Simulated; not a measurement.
**Cu2GeCl4: density, localisation and related maps**

The calculation's input:

```
crystal:
  lattice:
    - [-2.37883611, 2.37883611, 8.04208307]
    - [2.37883611, -2.37883611, 8.04208307]
    - [2.37883611, 2.37883611, -8.04208307]
  atoms:
    - { symbol: Cu, position: [0.64391956, 0.64391956, 0.0] }
    - { symbol: Cu, position: [0.35608044, 0.35608044, 0.0] }
    - { symbol: Ge, position: [0.0, 0.0, 0.0] }
    - { symbol: Cl, position: [0.0, 0.5, 0.5] }
    - { symbol: Cl, position: [0.5, 0.0, 0.5] }
    - { symbol: Cl, position: [0.85194696, 0.85194696, 0.0] }
    - { symbol: Cl, position: [0.14805304, 0.14805304, 0.0] }
kpoints:
  mp_grid: { grid: [6, 6, 6] }
hamiltonian:
  xc: pbesol
scf:
  occupations: { method: fermi_dirac, width: 0.03 }
relax:
  f_tol: 0.01
  cell: {}
  max_steps: 120
output:
  write_density: true
  write_potential: true
  elf: true
  volumetric_format: npy
```

Launched as:

```sh
dft run input.yaml --threads 4 --pin off --max-ram 4608MiB --backend cpu --events-out ev --progress --plain --runs-dir out
```

Below, planes, directions and counts refer to the conventional cell (a = 5.09 Å, b = 5.09 Å, c = 11.65 Å, α = 90.00°, β = 90.00°, γ = 90.00°).

The fields are those of the run's last geometry, not of the input's.

Space group I4/mmm; a cell that goes back to a database of computed crystals (as listed there, or changed since), not necessarily the ambient phase; started from the K2MgH4-139 prototype, which need not be the ambient phase; computed without spin polarisation.

The calculation used DFT, PBEsol, plane waves, PAW.

In a PAW calculation such maps are meaningful between the atoms, not at the nuclei.

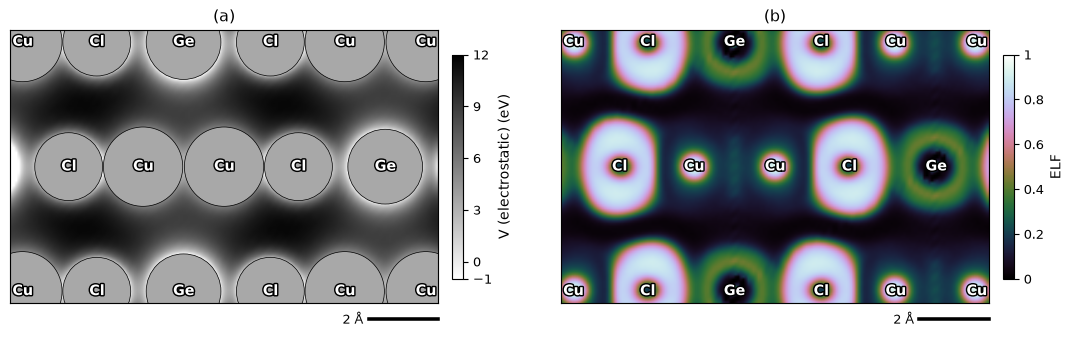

Figure 1. (a) electrostatic potential (local pseudopotential plus Hartree) felt by an electron; (b) electron localisation function on the (110) plane of the conventional cell. Grey discs cover the atomic cores in the potential map.

**Describe what can be read from this map.**

- Atoms in the plane: Cu, Ge and Cl.
- Cu–Cl (2.15 Å): the ELF peaks at about 0.80 in the valence shell of Cl, 0.8 Å from its nucleus, and is about 0.40 at the midpoint.
- Cu–Cu (2.34 Å): the ELF is about 0.25 at the midpoint: no localised pair shows between them.
- Ge–Cl (2.51 Å): the ELF peaks at about 0.80 in the valence shell of Cl, 0.7 Å from its nucleus, and drops to about 0.30 between the two atoms.
- The features right at Cu lie inside the PAW spheres, where the map follows smoothed inner orbitals and isn't to be read closely.
- Outside the cores the potential energy rises away from the atoms and is highest about 1.8 Å from the nearest atoms; its zero is arbitrary.

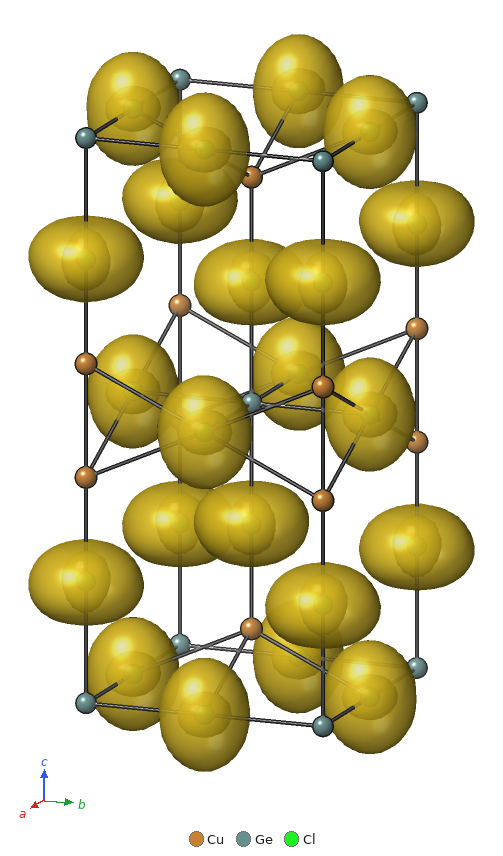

Figure 2. Isosurface of the electron localisation function at 0.8 (yellow), seen slightly off an axis. Core shells and regions of very low density are left out. Sticks mark near contacts.

**Describe the localisation domains.**

At this value the surface marks out eight regions wrapped around Cl (the valence shell of each), counted in one cell of 14 atoms. Regions shared between cells count once.

Time and hardware: the PBEsol relaxation behind this (7 atoms in its input) needed 64 s of wall time on 4 threads of Arm Neoverse V2, with a peak memory of 0.7 GiB. The host was shared with other jobs. The program was a development build.
